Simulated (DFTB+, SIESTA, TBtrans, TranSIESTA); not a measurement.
# Transport through bithiophenedithiolate between two C chains, part 2 of 4

A study of how the conductance of bithiophenedithiolate between two C chains changes with the level of theory. The current runs along the third cell vector; the first and last atoms are layers of the leads.

SIESTA 5.4.2, TranSIESTA 5.4.2, TBtrans 5.4.2, DFTB+ 25.1 with libNEGF and DFTB+ 25.1; PBE, numerical atomic orbitals (DZP), PseudoDojo norm-conserving files converted to PSML; other levels are named step by step (the session's first sound run).

So far. Step 2 (The electrode): SIESTA lists orbital radii in bohr. The longest on the lead's atoms, 5.44 bohr, is 2.88 Å, so two such orbitals overlap up to 5.75 Å; the nearest atoms of layers two apart are 8.96 Å apart. The projectors of the pseudopotentials let the Hamiltonian reach a little farther than the overlap.

**3. Self-consistent junction, 0 V, case PBE, DZP**

This step: PBE, numerical atomic orbitals (DZP), PseudoDojo norm-conserving files converted to PSML; open system by non-equilibrium Green functions (TranSIESTA 5.4.2).

Now the junction itself. A periodic cycle gives a start, then the density is found from Green functions with open boundaries, summed on a complex contour that starts below the deepest valence shell.

Input file DEV.fdf:

```
SystemLabel DEV
NumberOfAtoms 32
NumberOfSpecies 3
%block ChemicalSpeciesLabel
  1 6 C
  2 16 S
  3 1 H
%endblock ChemicalSpeciesLabel
LatticeConstant 1.0 Ang
%block LatticeVectors
  14.381693 0.000000 0.000000
  0.000000 9.000000 0.000000
  0.000000 0.000000 31.168195
%endblock LatticeVectors
AtomicCoordinatesFormat Ang
%block AtomicCoordinatesAndAtomicSpecies
  7.190846 4.500000 0.640000 1
  7.190846 4.500000 1.920000 1
  7.190846 4.500000 3.200000 1
  7.190846 4.500000 4.480000 1
  7.190846 4.500000 5.760000 1
  7.190846 4.500000 7.040000 1
  7.190846 4.500000 8.320000 1
  7.190846 4.500000 9.600000 1
  8.414224 4.500005 10.851338 2
  8.105565 4.500010 12.577382 1
  5.931061 4.500025 12.650667 3
  6.872614 4.500019 13.185796 1
  9.372252 4.500005 13.716422 2
  6.979409 4.500021 14.609938 1
  8.291180 4.500015 15.056227 1
  6.118186 4.500027 15.267329 3
  10.947359 4.500027 16.212813 3
  8.773706 4.500015 16.424449 1
  10.085967 4.500022 16.870194 1
  7.692554 4.500009 17.765341 2
  10.193014 4.500021 18.293796 1
  11.131693 4.500025 18.834843 3
  8.960556 4.500013 18.900933 1
  8.666428 4.500007 20.627367 2
  7.190846 4.500000 21.568195 1
  7.190846 4.500000 22.848195 1
  7.190846 4.500000 24.128195 1
  7.190846 4.500000 25.408195 1
  7.190846 4.500000 26.688195 1
  7.190846 4.500000 27.968195 1
  7.190846 4.500000 29.248195 1
  7.190846 4.500000 30.528195 1
%endblock AtomicCoordinatesAndAtomicSpecies
XC.Functional GGA
XC.Authors PBE
PAO.BasisSize DZP
PAO.EnergyShift 0.01 Ry
PAO.SplitNorm 0.15
Mesh.Cutoff 250 Ry
ElectronicTemperature 300 K
Spin non-polarized
MaxSCFIterations 200
SCF.MustConverge true
SCF.DM.Tolerance 0.002
SCF.H.Tolerance 0.03 eV
TS.SCF.DM.Tolerance 0.0001
TS.SCF.H.Tolerance 2.205e-04 Ry
SCF.Mixer.Method Pulay
SCF.Mixer.Weight 0.1
SCF.Mixer.History 10
WriteMullikenPop 1
%block kgrid.MonkhorstPack
  1 0 0 0.0
  0 1 0 0.0
  0 0 5 0.0
%endblock kgrid.MonkhorstPack
%block TS.Elecs
  Left
  Right
%endblock TS.Elecs
%block TS.Elec.Left
  HS ELEC.TSHS
  chemical-potential Left
  semi-inf-direction -A3
  electrode-position 1
  bulk true
  Eta 0.0001 eV
  Out-of-core true
  tbt.Out-of-core false
%endblock TS.Elec.Left
%block TS.Elec.Right
  HS ELEC.TSHS
  chemical-potential Right
  semi-inf-direction +A3
  electrode-position end -1
  bulk true
  Eta 0.0001 eV
  Out-of-core true
  tbt.Out-of-core false
%endblock TS.Elec.Right
%block TS.ChemPots
  Left
  Right
%endblock TS.ChemPots
%block TS.ChemPot.Left
  mu V/2
  contour.eq
    begin
      C-Left
      T-Left
    end
%endblock TS.ChemPot.Left
%block TS.Contour.C-Left
  part circle
  from -40.0 eV + V/2 to -10 kT + V/2
  points 25
  method g-legendre
%endblock TS.Contour.C-Left
%block TS.Contour.T-Left
  part tail
  from prev to inf
  points 10
  method g-fermi
%endblock TS.Contour.T-Left
%block TS.ChemPot.Right
  mu -V/2
  contour.eq
    begin
      C-Right
      T-Right
    end
%endblock TS.ChemPot.Right
%block TS.Contour.C-Right
  part circle
  from -40.0 eV - V/2 to -10 kT - V/2
  points 25
  method g-legendre
%endblock TS.Contour.C-Right
%block TS.Contour.T-Right
  part tail
  from prev to inf
  points 10
  method g-fermi
%endblock TS.Contour.T-Right
TS.Elecs.Neglect.Principal true
TS.Contours.Eq.Pole 2.5 eV
%block TS.Contours.nEq
  neq
%endblock TS.Contours.nEq
%block TS.Contour.nEq.neq
  part line
  from -|V|/2 - 5 kT to |V|/2 + 5 kT
  delta 0.02 eV
  method mid-rule
%endblock TS.Contour.nEq.neq
Diag.ParallelOverK true
SaveElectrostaticPotential true
DM.UseSaveDM true
SolutionMethod transiesta
TS.Voltage 0 eV
TS.SCF.dQ.Converge false
TS.Contours.nEq.Eta 0.005 eV
```

Started as:

```console
OMP_NUM_THREADS=1 siesta DEV.fdf > dzp.scf0.out
```

Output:

```text
[set-up: chosen lines alone; mixer, timer, moment and ruler lines and repeats of a warning are left out throughout]
                           *  WELCOME TO SIESTA  *
reinit: Reading from file DEV.fdf
reinit: System Label: DEV
# WARNING: This information might be incomplete!
siesta: System type = chain
initatomlists: Number of atoms, orbitals, and projectors:     32   384   284
redata: Spin configuration                          = none
redata: Mesh Cutoff                                 =   250.0000 Ry
redata: Max. number of SCF Iter                     =      200
Total number of electrons:   124.000000
siesta: k-grid: Number of k-points = 3
ts: Voltage                                         =    0.0000 Volts
ts: Electronic temperature                          =  300.000000 K
ts: Solution method                                 =    BTD
ts:           >> Electrodes <<
ts: >> Left
ts:   Semi-infinite direction for electrode         = negative wrt. E3
ts:   Chemical shift                                =    0.000000 eV
ts:   Electronic temperature                        =  300.000000 K
ts:   Bulk H, S in electrode region                 =    T
ts: >> Right
ts:   Semi-infinite direction for electrode         = positive wrt. E3
ts:   Chemical shift                                =    0.000000 eV
ts:   Electronic temperature                        =  300.000000 K
ts:   Bulk H, S in electrode region                 =    T
ts:            >> Residual contour <<
ts:    Number of poles                              =   16
ts:          >> Equilibrium contour <<
 Left principal cell is perfect!
 Right principal cell is perfect!
Attempting to read DM, EDM from TSDE file... Failed...
Attempting to read DM from file... Failed...
transiesta: Initialization run using siesta
InitMesh: MESH = 144 x 90 x 300 = 3888000
InitMesh: Mesh cutoff (required, used) =   250.000   256.048 Ry
[...]
iscf     Eharris(eV)        E_KS(eV)     FreeEng(eV)     dDmax    Ef(eV) dHmax(eV)
   scf:    1    -5093.619222    -5134.243497    -5134.290698  1.933983 -5.637270 18.141040
   scf:    2    -5162.468100    -5158.008309    -5158.008776  0.524073 -5.858591  8.084745
   scf:    3    -5162.014819    -5160.180845    -5160.181659  0.036608 -5.657479  5.688706
   scf:    4    -5164.084869    -5162.818220    -5162.822366  0.090574 -5.129574  1.888183
   scf:    5    -5163.159906    -5163.033245    -5163.039814  0.022854 -4.927242  1.070638
   scf:    6    -5163.226538    -5163.138428    -5163.146474  0.015667 -4.781171  0.766037
   scf:    7    -5163.264148    -5163.216310    -5163.226142  0.021163 -4.600691  0.201079
   scf:    8    -5163.231047    -5163.226053    -5163.236422  0.003582 -4.589465  0.145189
   scf:    9    -5163.226025    -5163.226672    -5163.238122  0.003783 -4.585491  0.090814
   scf:   10    -5163.227498    -5163.227142    -5163.238447  0.000553 -4.588339  0.041976
   scf:   11    -5163.227588    -5163.227398    -5163.238752  0.001035 -4.592997  0.013838
SCF Convergence by DM+H criterion
max |DM_out - DM_in|         :     0.0010352055
max |H_out - H_in|      (eV) :     0.0138378706
SCF cycle converged after 11 iterations
[...]
*  WELCOME TO TRANSIESTA  *
[...]
transiesta: Charge distribution, target =    124.00000
Total charge                  [Q]  :    124.00000
Device                        [D]  :     74.27529
Left                          [E1] :    22.48473
Left                 / device [C1] :     1.58708
Right                         [E2] :    22.48100
Right                / device [C2] :     1.57771
Other                         [O]  :      1.59418
Excess charge                [dQ]  :  2.98428E-13
ts-q:         D        E1        C1        E2        C2         dQ
ts-q:    74.832    22.485     1.580    22.481     1.601  0.574E+00
[...]
iscf     Eharris(eV)        E_KS(eV)     FreeEng(eV)     dDmax    Ef(eV) dHmax(eV)
ts-scf:    1    -6409.346169    -6402.275411    -6402.275411  0.340280 -4.592997  3.643287
ts-q:    73.862    22.485     1.104    22.481     1.046 -0.143E+01
ts-scf:    2    -6317.926282    -6365.670948    -6365.670948  0.792456 -4.592997  9.541509
ts-q:    74.448    22.485     1.594    22.481     1.614  0.217E+00
ts-scf:    3    -6424.355215    -6398.136753    -6398.136753  0.756439 -4.592997  1.805449
ts-q:    74.339    22.485     1.601    22.481     1.584  0.845E-01
ts-scf:    4    -6393.864421    -6396.060693    -6396.060693  0.091788 -4.592997  0.949162
ts-q:    74.268    22.485     1.577    22.481     1.584 -0.105E-01
ts-scf:    5    -6392.716873    -6394.426719    -6394.426719  0.065439 -4.592997  0.343197
ts-q:    74.287    22.485     1.585    22.481     1.579  0.110E-01
ts-scf:    6    -6394.799022    -6394.612008    -6394.612008  0.014500 -4.592997  0.132386
ts-q:    74.279    22.485     1.583    22.481     1.582  0.404E-02
ts-scf:    7    -6394.388422    -6394.501727    -6394.501727  0.011365 -4.592997  0.139791
ts-q:    74.299    22.485     1.589    22.481     1.585  0.323E-01
ts-scf:    8    -6395.340951    -6394.918649    -6394.918649  0.011190 -4.592997  0.114236
ts-q:    74.277    22.485     1.584    22.481     1.581  0.208E-02
ts-scf:    9    -6393.946713    -6394.438217    -6394.438217  0.010719 -4.592997  0.111357
ts-q:    74.286    22.485     1.586    22.481     1.583  0.141E-01
ts-scf:   10    -6394.828249    -6394.631746    -6394.631746  0.003960 -4.592997  0.037391
ts-q:    74.300    22.485     1.589    22.481     1.586  0.340E-01
ts-scf:   11    -6395.300731    -6394.964060    -6394.964060  0.007906 -4.592997  0.109124
ts-q:    74.288    22.485     1.586    22.481     1.583  0.167E-01
ts-scf:   12    -6394.397710    -6394.683692    -6394.683692  0.005694 -4.592997  0.008949
ts-q:    74.290    22.485     1.586    22.481     1.583  0.188E-01
ts-scf:   13    -6394.754075    -6394.718591    -6394.718591  0.000757 -4.592997  0.006993
ts-q:    74.289    22.485     1.586    22.481     1.583  0.178E-01
ts-scf:   14    -6394.687821    -6394.703341    -6394.703341  0.000356 -4.592997  0.000380
ts-q:    74.289    22.485     1.586    22.481     1.583  0.178E-01
ts-scf:   15    -6394.700354    -6394.701859    -6394.701859  0.000051 -4.592997  0.000563
SCF Convergence by DM+H criterion
max |DM_out - DM_in|         :     0.0000506022
max |H_out - H_in|      (eV) :     0.0005625331
     Q(TS) - Q(dev)          :     0.0177635972
SCF cycle converged after 15 iterations
[...]
siesta: E_KS(eV) =            -5163.7471
[...]
Max    3.627543    constrained
[...]
Max    3.627543    constrained
[...]
transiesta: Charge distribution, target =    124.00000
Total charge                  [Q]  :    124.01776
Device                        [D]  :     74.28879
Left                          [E1] :    22.48473
Left                 / device [C1] :     1.58622
Right                         [E2] :    22.48100
Right                / device [C2] :     1.58284
Other                         [O]  :      1.59418
Excess charge                [dQ]  :  1.77636E-02
[...]
siesta: Final energy (eV):
siesta:  Band Struct. =   -1599.597437
siesta:       Kinetic =    3123.972414
siesta:       Hartree =    9307.919198
siesta:         Edftu =       0.000000
siesta:       Eso     =       0.000000
siesta:    Ext. field =       0.000000
siesta:         Exch. =   -1612.784126
siesta:         Corr. =    -149.675387
siesta:     Bulk bias =       0.000000
siesta:   Exch.-corr. =   -1762.459513
siesta:  Ion-electron =  -21457.789524
siesta:       Ion-ion =    5624.610327
siesta:       Ekinion =       0.000000
siesta: D3 dispersion =       0.000000
siesta:         Total =   -5163.747098
ts:         E-dN  =       0.000000
ts:     Band Stru =   -1007.049158
ts:       Kinetic =    1831.267401
ts:      Ion-elec =  -21396.039272
ts:         Total =   -6394.701859
siesta:         Fermi =      -4.592997
siesta: Atomic forces (eV/Ang):
siesta:      1    0.000163    0.000000    1.811233
siesta:      2   -0.002361   -0.000000   -1.891164
siesta:      3    0.003962    0.000000    2.004736
siesta:      4    0.014952    0.000000   -2.204855
siesta:      5   -0.047876   -0.000000    2.132483
siesta:      6   -0.196417   -0.000001   -2.017977
siesta:      7    0.271416    0.000001    2.337592
siesta:      8    0.705600    0.000009    3.252476
siesta:      9    1.139276   -0.000006   -2.185075
siesta:     10   -1.556586   -0.000002   -1.534782
siesta:     11   -0.712670    0.000001   -0.521055
siesta:     12   -0.617758    0.000006    1.465339
siesta:     13    1.742827   -0.000014   -0.162935
siesta:     14   -0.434959   -0.000001   -0.946925
siesta:     15    0.112861   -0.000003    0.610647
siesta:     16   -0.672355    0.000010    0.619447
siesta:     17    0.697769    0.000007   -0.548452
siesta:     18   -0.273035    0.000009   -0.760955
siesta:     19    0.265082   -0.000006    0.924116
siesta:     20   -1.445292   -0.000013   -0.432459
siesta:     21    0.929168    0.000000   -0.610295
siesta:     22    0.741609    0.000003    0.450542
siesta:     23   -2.754236   -0.000008    0.840916
siesta:     24    1.355486    0.000001    2.211234
siesta:     25    0.864969    0.000012   -3.627543
siesta:     26    0.142172   -0.000002   -1.128870
siesta:     27   -0.226124   -0.000002    1.571451
siesta:     28   -0.070574   -0.000000   -1.809161
siesta:     29    0.021532    0.000000    1.978182
siesta:     30    0.004102    0.000000   -1.851962
siesta:     31   -0.002670   -0.000000    1.805615
siesta:     32   -0.000218   -0.000000   -1.784703
siesta: ----------------------------------------
siesta:    Tot   -0.000184   -0.000001   -0.003157
[...]
WARNING: BASIS_ENTHALPY and BASIS_HARRIS_ENTHALPY files are deprecated. They will be removed in future releases.
[...]
Mulliken Atomic Populations:
Atom #   charge [q] valence [e]  Species
     1    -0.004877    4.004877  C
     2    -0.005723    4.005723  C
     3    -0.006761    4.006761  C
     4    -0.009498    4.009498  C
     5    -0.021907    4.021907  C
     6    -0.026163    4.026163  C
     7    -0.005727    4.005727  C
     8    -0.106335    4.106335  C
     9     0.127164    5.872836  S
    10     0.046465    3.953535  C
    11    -0.229199    1.229199  H
    12     0.174808    3.825192  C
    13     0.085852    5.914148  S
    14     0.174361    3.825639  C
    15     0.049130    3.950870  C
    16    -0.242042    1.242042  H
    17    -0.241698    1.241698  H
    18     0.046128    3.953872  C
    19     0.175487    3.824513  C
    20     0.093855    5.906145  S
    21     0.162146    3.837854  C
    22    -0.230044    1.230044  H
    23     0.039337    3.960663  C
    24     0.154163    5.845837  S
    25    -0.150721    4.150721  C
    26     0.003548    3.996452  C
    27    -0.021943    4.021943  C
    28    -0.021019    4.021019  C
    29    -0.010841    4.010841  C
    30    -0.005420    4.005420  C
    31    -0.006349    4.006349  C
    32    -0.003941    4.003941  C
--------------------
 Total    -0.017764
[...]
dhscf: Vacuum level (max, mean) =    0.014478   -0.317703 eV
[...]
InitMesh               1       0.045       0.045     0.04
[...]
Job completed
Job completed
```

The job ended after 1.8 min (1 MPI rank of Intel Xeon Platinum 8488C (Sapphire Rapids), shared host; peak memory 0.71 GiB).

Numbers from this step:

- orbitals: 384
- excess charge of the open region: 0.0178 e

The open region is not held to a fixed charge; it ends 0.018 electron over neutrality, which is small. The largest force on an atom between the electrode layers and over 3 Å from them is 2.9 eV/Å, so this geometry lies well off its minimum at this level.

**4. Transmission at zero bias, case PBE, DZP**

This step: PBE, numerical atomic orbitals (DZP), PseudoDojo norm-conserving files converted to PSML; open system by non-equilibrium Green functions (TBtrans 5.4.2).

T(E) comes from the Green function of the saved Hamiltonian with both leads attached, energy by energy.

Input file TBT.fdf:

```
TS.Voltage 0 eV
%block TBT.k
  1 0 0 0.0
  0 1 0 0.0
  0 0 1 0.0
%endblock TBT.k
%block TBT.Contour.line
  from -2.0125 eV to 2.0125 eV
  delta 0.025 eV
  method mid-rule
%endblock TBT.Contour.line
TBT.T.Bulk true
TBT.DOS.Gf true
TBT.T.Eig 3
TBT.Elecs.Eta 0.0001 eV
TBT.DOS.A true
TBT.Current.Orb true
%include DEV.fdf
```

Started as:

```console
OMP_NUM_THREADS=1 tbtrans TBT.fdf > dzp.tbt0.out
```

Output:

```text
[set-up: chosen lines alone; mixer, timer, moment and ruler lines and repeats of a warning are left out throughout]
                           *  WELCOME TO TBtrans  *
reinit: Reading from file TBT.fdf
reinit: System Label: DEV
tbt: Number of transport k-points = 1
tbt: Electronic temperature (reference)             =  300.0000 K
tbt: No applied bias
tbt:           >> Electrodes <<
tbt: >> Left
tbt:   Chemical shift                               =    0.000000 eV
tbt:   Electronic temperature                       =  300.000000 K
tbt:   Electrode self-energy imaginary Eta          =  0.1000E-03 eV
tbt: >> Right
tbt:   Chemical shift                               =    0.000000 eV
tbt:   Electronic temperature                       =  300.000000 K
tbt:   Electrode self-energy imaginary Eta          =  0.1000E-03 eV
ts:              >> TBtrans contour <<
 Left principal cell is perfect!
 Right principal cell is perfect!
Region (20): [A]-device
  [ 7 -- 26 ]
  [ 1 -- 6 ]
  [ 7 -- 11 ]
  [ 27 -- 32 ]
  [ 23 -- 26 ]
Region (4): [TRI] device region
tbt: [memory] sum of electrode and sparse: 2.525 MB
tbt: Estimated file size of DEV.TBT.nc: 20.482 MB
[...]
Currents (ensure entire Fermi function window):
Left -> Right, V [V] / I [A]:  0.00000     V /  0.00000     A
Left -> Right, V [V] / P [W]:  0.00000     V /  0.00000     W
```

Run time: 8.1 s. Hardware: 1 MPI rank; peak memory 0.19 GiB.

This step gave:

```yaml
transmission_at_the_fermi_level: 0.1355
open_channels_of_the_lead: 2.000
conductance: 0.1367 G₀
thermopower: 17.33 μV/K
```

One spin. Transmission against energy, zero at the Fermi level:

| energy (eV) | transmission |
| --- | --- |
| -2.0000 | 0.993 |
| -1.7500 | 0.969 |
| -1.5000 | 0.932 |
| -1.2500 | 0.942 |
| -1.0000 | 0.991 |
| -0.7500 | 0.887 |
| -0.5000 | 0.532 |
| -0.2500 | 0.261 |
| 0.0000 | 0.136 |
| 0.2500 | 0.0816 |
| 0.5000 | 0.0576 |
| 0.7500 | 0.0480 |
| 1.0000 | 0.0480 |
| 1.2500 | 0.0601 |
| 1.5000 | 0.104 |
| 1.7500 | 0.312 |
| 2.0000 | 0.961 |

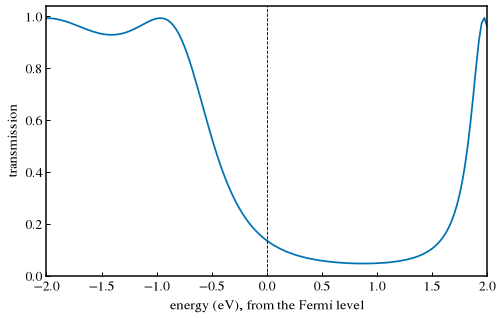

Transmission, plotted against energy.

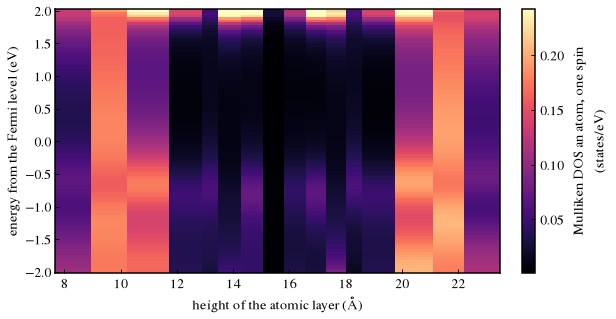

Mulliken DOS an atom, one spin over height of the atomic layer and energy from the Fermi level.

One spin. The open channels of the lead stays at 2.00 for energy from -2 to 2 eV.

One spin; device region. Density of states, device against energy, zero at the Fermi level; read off at these points:

| energy (eV) | density of states, device (states/eV) |
| --- | --- |
| -2.00 | 1.45 |
| -1.75 | 1.38 |
| -1.50 | 1.31 |
| -1.25 | 1.30 |
| -1.00 | 1.40 |
| -0.75 | 1.49 |
| -0.50 | 1.33 |
| -0.25 | 1.08 |
| 0.00 | 0.901 |
| 0.25 | 0.800 |
| 0.50 | 0.747 |
| 0.75 | 0.728 |
| 1.00 | 0.742 |
| 1.25 | 0.802 |
| 1.50 | 0.967 |
| 1.75 | 1.57 |
| 2.00 | 3.29 |

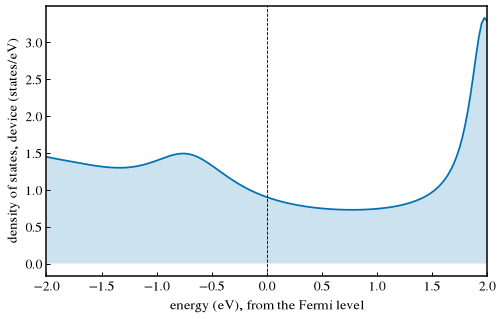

Density of states, device, plotted against energy.

Table of eigenchannel transmission by energy, zero at the Fermi level:

```
energy (eV)  channel 1  channel 2
    -2.0000      0.992     6.9e-4
    -1.7500      0.968     5.2e-4
    -1.5000      0.932     3.9e-4
    -1.2500      0.942     2.8e-4
    -1.0000      0.991     2.0e-4
    -0.7500      0.886     1.4e-4
    -0.5000      0.532     8.9e-5
    -0.2500      0.260     5.6e-5
     0.0000      0.136     3.3e-5
     0.2500     0.0816     1.8e-5
     0.5000     0.0576     9.4e-6
     0.7500     0.0480     5.4e-6
     1.0000     0.0480     5.5e-6
     1.2500     0.0601     1.5e-5
     1.5000      0.104     8.1e-5
     1.7500      0.312     5.5e-4
     2.0000      0.956    0.00460
```

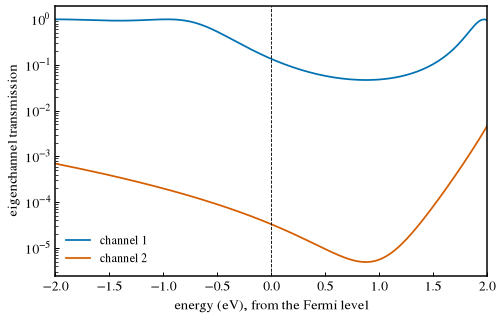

Eigenchannel transmission against energy.

The conductance is 0.137 G0. At the Fermi level one eigenchannel carries it, with T = 0.14. The thermopower is positive, since T(E) falls through the Fermi level. By hand: With G0 = 2e²/h = 77.48 µS, G = 0.137 × 77.48 µS = 10.6 µS, a resistance of 94.4 kΩ. Mott's formula S = −(π²k²T/3e) d ln T/dE has the factor 7.33 µV/K × eV at 300 K; T(−0.05 eV) = 0.1528 and T(+0.05 eV) = 0.1209 give a slope of -2.34 per eV and S ≈ 17.2 µV/K, against 17.3 from the full integral. The shot noise follows from the channels: F = ΣT(1 − T)/ΣT = 0.117 / 0.136 = 0.86.

[end of part 2 of 4]

[Logs are printed without paths, hosts, clocks, repeated set-up lines and the standing remarks that a program may print on its own settings, such as how far it seeks lower states.]

[Hosts, paths, dates, database ids (printed as entryN), source tags and the programs' standing remarks are cut or masked in the printed files.]

[The hand estimate by Mott's formula is printed only where it lies within 25 % of the full integral.]
